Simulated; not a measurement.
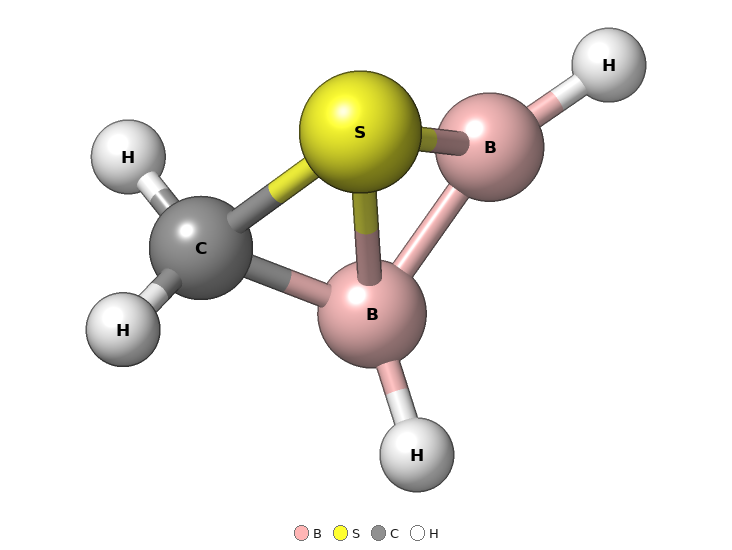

The structure as it stands in the input.

Input file:

```yaml
crystal:
  periodic: [false, false, false]
  atoms:
    - {symbol: B, position_ang: [-0.570566, 0.475720, -0.343029]}
    - {symbol: B, position_ang: [0.285765, 1.055996, 0.917901]}
    - {symbol: S, position_ang: [1.375406, -0.184883, 0.161459]}
    - {symbol: C, position_ang: [-0.182257, -1.045431, -0.349473]}
    - {symbol: H, position_ang: [-0.830694, 1.061059, -1.354022]}
    - {symbol: H, position_ang: [0.590354, 1.853792, 1.738828]}
    - {symbol: H, position_ang: [-0.095774, -1.579410, -1.294349]}
    - {symbol: H, position_ang: [-0.480034, -1.693943, 0.466886]}
basis:
  gaussian: {orbitals: def2-SVP}
hamiltonian: {xc: {name: PBE}}
md: {timestep: 0.5 fs, n_steps: 20, ensemble: nvt_langevin, temperature: 500, initial_velocities: maxwell_boltzmann, friction: 0.01, seed: 36}
```

It was started with:

```sh
dft run in.yaml --threads 2 --pin off --events-out ev --progress --plain --max-ram 4352MiB
```

What the program printed (its end):

```
mean field -13275.35064447 eV, -487.8601378286 hartree, gradient 8.7e-6 eV, S^2 0.000000; 1 other end points of the search recorded, 0 dependent functions left out
the calculation of the forces begins
reference -13275.35067602 eV, -487.8601389879 hartree; 18, 18 occupied and 62, 62 virtual orbitals, 903 factors
md step    20: t =    10.00 fs  T =   191.2 K  F+E_penalty+E_count = -13275.35064447 eV  E_kin = 0.197669 eV  (29 SCF iters)
Total energy: -13275.35067602 eV, -487.8601389879 hartree
Atom 0 at    -0.629982     0.504659    -0.327217 Å, force     0.710419    -0.501969     0.036707 eV/Å
Atom 1 at     0.237768     1.024564     0.937778 Å, force    -0.476872    -0.735755    -0.456877 eV/Å
Atom 2 at     1.368483    -0.194887     0.143005 Å, force     1.319187     1.132848     0.780518 eV/Å
Atom 3 at    -0.110023    -1.015146    -0.359585 Å, force    -1.539811    -1.729224    -0.915420 eV/Å
Atom 4 at    -0.739376     1.205731    -1.291364 Å, force    -0.384435     0.027132    -0.563042 eV/Å
Atom 5 at     0.335707     1.738518     1.833751 Å, force     0.560778     0.960546     1.152373 eV/Å
Atom 6 at     0.047605    -1.576931    -1.323403 Å, force    -0.294484     0.330447     0.335352 eV/Å
Atom 7 at    -0.448982    -1.743533     0.427557 Å, force     0.105218     0.515975    -0.369612 eV/Å
Dipole moment:     0.043065    -0.204819     0.044145 e Å
```

The calculation finished and met its thresholds.

The run behind this (8 atoms in its input) took 25 s of wall time on 2 threads of Arm Neoverse V1. The host was shared, so the time is rough. The program was a development build.
